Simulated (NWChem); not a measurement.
Energy and gradient calculation of CH4BrFSn (part 1 of 2)

System: CH4BrFSn, SMILES [CH3][SnH]([F])[Br].
Method: HF/STO-3G, RHF (NWChem 7.3.0).

The geometry comes from this level: PBE0-D4/def2-TZVP.

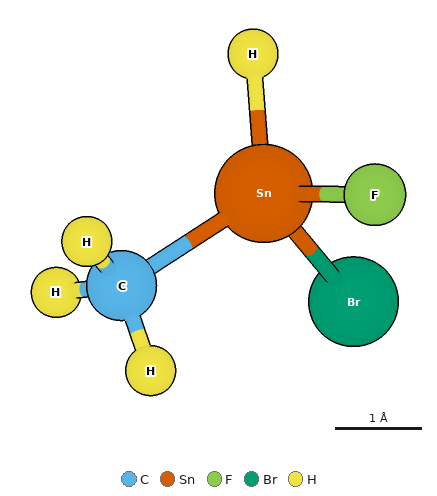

Fig. 1: The structure (ball-and-stick view, seen at a tilt). Sticks mark near contacts. Bond lengths as drawn: Br–Sn 2.47 Å, C–H 1.09 Å, C–Sn 2.12 Å, F–Sn 1.92 Å and H–Sn 1.70 Å.

**Input file**
```
start a
title "CH4BrFSn hf"
memory stack 880 mb heap 220 mb global 1100 mb
charge 0

geometry noautosym nocenter noautoz
  load a.xyz
end

basis spherical bse
  * library STO-3G
end

scf
  thresh 1e-08
  maxiter 80
end

task scf gradient
```

**File a.xyz**
```
8
CH4BrFSn hf
C     -0.265400     1.154200     0.187800
Sn     0.304900    -0.815900    -0.330200
F      1.789200    -1.241900     0.811400
Br    -1.477300    -2.392200     0.328700
H     -0.499500     1.169900     1.251300
H      0.559000     1.835900    -0.019700
H     -1.143800     1.446400    -0.386400
H      0.825000    -1.213900    -1.898700
```

Hardware: 1 thread of Intel Xeon (Sapphire Rapids), 16 GiB of memory available, shared host.

Launched with:
```bash
nwchem a.nw > a.out
```

**The program's output**
```
Northwest Computational Chemistry Package (NWChem) 7.3.0
             --------------------------------------------------------

           Job information
           ---------------

    nwchem branch   = 7.3.0
    use scalapack   = T
    input           = a.nw
    prefix          = a.
    data base       = ./a.db
    status          = startup
    nproc           =        1

           Memory information
           ------------------

    heap     =     28835834 doubles =      220.0 Mbytes
    stack    =    115343359 doubles =      880.0 Mbytes
    global   =    144179200 doubles =     1100.0 Mbytes (distinct from heap & stack)
    total    =    288358393 doubles =     2200.0 Mbytes
    verify   = yes
    hardfail = no

           Directory information
           ---------------------

  0 permanent = .
  0 scratch   = .

                                NWChem Input Module
                                -------------------

                                    CH4BrFSn hf
                                    -----------

 Scaling coordinates for geometry "geometry" by  1.889725989
 (inverse scale =  0.529177249)

                             Geometry "geometry" -> ""
                             -------------------------

 Output coordinates in angstroms (scale by  1.889725989 to convert to a.u.)

  No.       Tag          Charge          X              Y              Z
 ---- ---------------- ---------- -------------- -------------- --------------
    1 C                    6.0000    -0.26540000     1.15420000     0.18780000
    2 Sn                  50.0000     0.30490000    -0.81590000    -0.33020000
    3 F                    9.0000     1.78920000    -1.24190000     0.81140000
    4 Br                  35.0000    -1.47730000    -2.39220000     0.32870000
    5 H                    1.0000    -0.49950000     1.16990000     1.25130000
    6 H                    1.0000     0.55900000     1.83590000    -0.01970000
    7 H                    1.0000    -1.14380000     1.44640000    -0.38640000
    8 H                    1.0000     0.82500000    -1.21390000    -1.89870000

      Atomic Mass
      -----------

      C                 12.000000
      Sn               117.901800
      F                 18.998400
      Br                79.916500
      H                  1.007825

 Effective nuclear repulsion energy (a.u.)     741.1216946857

            Nuclear Dipole moment (a.u.)
            ----------------------------
        X                 Y               Z
 ---------------- ---------------- ----------------
   -41.9696803708  -237.2278858120     4.4794064833

            XYZ format geometry
            -------------------
     8
 geometry
 C                    -0.26540000     1.15420000     0.18780000
 Sn                    0.30490000    -0.81590000    -0.33020000
 F                     1.78920000    -1.24190000     0.81140000
 Br                   -1.47730000    -2.39220000     0.32870000
 H                    -0.49950000     1.16990000     1.25130000
 H                     0.55900000     1.83590000    -0.01970000
 H                    -1.14380000     1.44640000    -0.38640000
 H                     0.82500000    -1.21390000    -1.89870000

 ==============================================================================
                                internuclear distances
 ------------------------------------------------------------------------------
       center one      |      center two      | atomic units |  angstroms
 ------------------------------------------------------------------------------
    2 Sn               |   1 C                |     3.99750  |     2.11539
    3 F                |   2 Sn               |     3.62900  |     1.92038
    4 Br               |   2 Sn               |     4.66541  |     2.46883
    5 H                |   1 C                |     2.05805  |     1.08907
    6 H                |   1 C                |     2.05920  |     1.08968
    7 H                |   1 C                |     2.05856  |     1.08935
    8 H                |   2 Sn               |     3.21203  |     1.69974
 ------------------------------------------------------------------------------
                         number of included internuclear distances:          7
 ==============================================================================

 ==============================================================================
                                 internuclear angles
 ------------------------------------------------------------------------------
        center 1       |       center 2       |       center 3       |  degrees
 ------------------------------------------------------------------------------
    2 Sn               |   1 C                |   5 H                |   108.09
    2 Sn               |   1 C                |   6 H                |   109.39
    2 Sn               |   1 C                |   7 H                |   109.76
    5 H                |   1 C                |   6 H                |   109.85
    5 H                |   1 C                |   7 H                |   109.73
    6 H                |   1 C                |   7 H                |   109.99
    1 C                |   2 Sn               |   3 F                |   105.63
    1 C                |   2 Sn               |   4 Br               |   109.55
    1 C                |   2 Sn               |   8 H                |   121.77
    3 F                |   2 Sn               |   4 Br               |   104.93
    3 F                |   2 Sn               |   8 H                |   105.08
    4 Br               |   2 Sn               |   8 H                |   108.52
 ------------------------------------------------------------------------------
                            number of included internuclear angles:         12
 ==============================================================================

 Summary of "ao basis" -> "" (spherical)
 ------------------------------------------------------------------------------
       Tag                 Description            Shells   Functions and Types
 ---------------- ------------------------------  ------  ---------------------
 *                           STO-3G                   on all atoms

                      Basis "ao basis" -> "ao basis" (spherical)
                      -----
  [basis functions not shown]

 Summary of "ao basis" -> "ao basis" (spherical)
 ------------------------------------------------------------------------------
       Tag                 Description            Shells   Functions and Types
 ---------------- ------------------------------  ------  ---------------------
 C                           STO-3G                  3        5   2s1p
 Sn                          STO-3G                 11       27   5s4p2d
 F                           STO-3G                  3        5   2s1p
 Br                          STO-3G                  8       18   4s3p1d
 H                           STO-3G                  1        1   1s

                                 NWChem SCF Module
                                 -----------------

                                    CH4BrFSn hf

  ao basis        = "ao basis"
  functions       =    59
  atoms           =     8
  closed shells   =    52
  open shells     =     0
  charge          =   0.00
  wavefunction    = RHF
  input vectors   = atomic
  output vectors  = ./a.movecs
  use symmetry    = F
  symmetry adapt  = F

 Summary of "ao basis" -> "ao basis" (spherical)
 ------------------------------------------------------------------------------
       Tag                 Description            Shells   Functions and Types
 ---------------- ------------------------------  ------  ---------------------
 C                           STO-3G                  3        5   2s1p
 Sn                          STO-3G                 11       27   5s4p2d
 F                           STO-3G                  3        5   2s1p
 Br                          STO-3G                  8       18   4s3p1d
 H                           STO-3G                  1        1   1s

 Forming initial guess at       0.1s

      Superposition of Atomic Density Guess
      -------------------------------------

 Sum of atomic energies:       -8644.88420204

      Non-variational initial energy
      ------------------------------

 Total energy =   -8644.869345
 1-e energy   =  -13488.703961
 2-e energy   =    4102.712921
 HOMO         =      -0.188343
 LUMO         =       0.264231

 Starting SCF solution at       0.5s

 ----------------------------------------------
         Quadratically convergent ROHF

 Convergence threshold     :          1.000E-08
 Maximum no. of iterations :           80
 Final Fock-matrix accuracy:          1.000E-10
 ----------------------------------------------

              iter       energy          gnorm     gmax       time
             ----- ------------------- --------- --------- --------
                 1    -8645.7432251996  6.97D-01  2.69D-01      1.0
                 2    -8645.8239971429  1.91D-01  9.35D-02      1.5
                 3    -8645.8290744442  1.13D-02  5.21D-03      2.8
                 4    -8645.8290983205  3.87D-05  1.96D-05      4.9
                 5    -8645.8290983208  2.50D-09  2.28D-09      8.6

       Final RHF  results
       ------------------

         Total SCF energy =  -8645.829098320770
      One-electron energy = -13481.462972695663
      Two-electron energy =   4094.512179689237
 Nuclear repulsion energy =    741.121694685657

        Time for solution =      8.1s

             Final eigenvalues
             -----------------

              1
    1 *********
    2 -484.4038
    3 -153.5843
    4 -145.4142
    5 -145.4140
    6 -145.4137
    7  -63.1334
    8  -57.6829
    9  -57.6811
   10  -57.6811
   11  -29.6597
   12  -26.6426
   13  -26.6419
   14  -26.6409
   15  -25.7833
   16  -18.2449
   17  -18.2447
   18  -18.2439
   19  -18.2431
   20  -18.2428
   21  -11.0072
   22   -9.0868
   23   -6.8371
   24   -6.8267
   25   -6.8266
   26   -4.8683
   27   -3.6236
   28   -3.6206
   29   -3.6173
   30   -2.1922
   31   -2.1887
   32   -2.1886
   33   -2.1788
   34   -2.1788
   35   -1.3845
   36   -0.9602
   37   -0.9527
   38   -0.9444
   39   -0.9415
   40   -0.9401
   41   -0.8910
   42   -0.8310
   43   -0.5453
   44   -0.5382
   45   -0.5343
   46   -0.4429
   47   -0.4226
   48   -0.3906
   49   -0.3704
   50   -0.3389
   51   -0.3006
   52   -0.2990
   53    0.3007
   54    0.3750
   55    0.3874
   56    0.4930
   57    0.7121
   58    0.7141
   59    0.7304

                       ROHF Final Molecular Orbital Analysis
                       -------------------------------------

 Vector   35  Occ=2.000000D+00  E=-1.384531D+00
              MO Center=  1.7D+00, -1.2D+00,  7.6D-01, r^2= 4.1D-01
   Bfn.  Coefficient  Atom+Function         Bfn.  Coefficient  Atom+Function
  ----- ------------  ---------------      ----- ------------  ---------------
    34      0.981198  3 F  s                 33     -0.256008  3 F  s

 Vector   36  Occ=2.000000D+00  E=-9.601794D-01
              MO Center=  1.7D-01, -4.6D-01, -2.2D-01, r^2= 1.2D+00
   Bfn.  Coefficient  Atom+Function         Bfn.  Coefficient  Atom+Function
  ----- ------------  ---------------      ----- ------------  ---------------
    32      0.603028  2 Sn d  2              28      0.594005  2 Sn d -2
    29     -0.339443  2 Sn d -1               2     -0.328548  1 C  s
    27     -0.226668  2 Sn d  2              23     -0.223255  2 Sn d -2
```

The NWChem run behind this (8 atoms in its input) took 14 s (wall time) on one thread of Intel Xeon Platinum 8488C (Sapphire Rapids). The machine was shared with other jobs, which can slow a run.
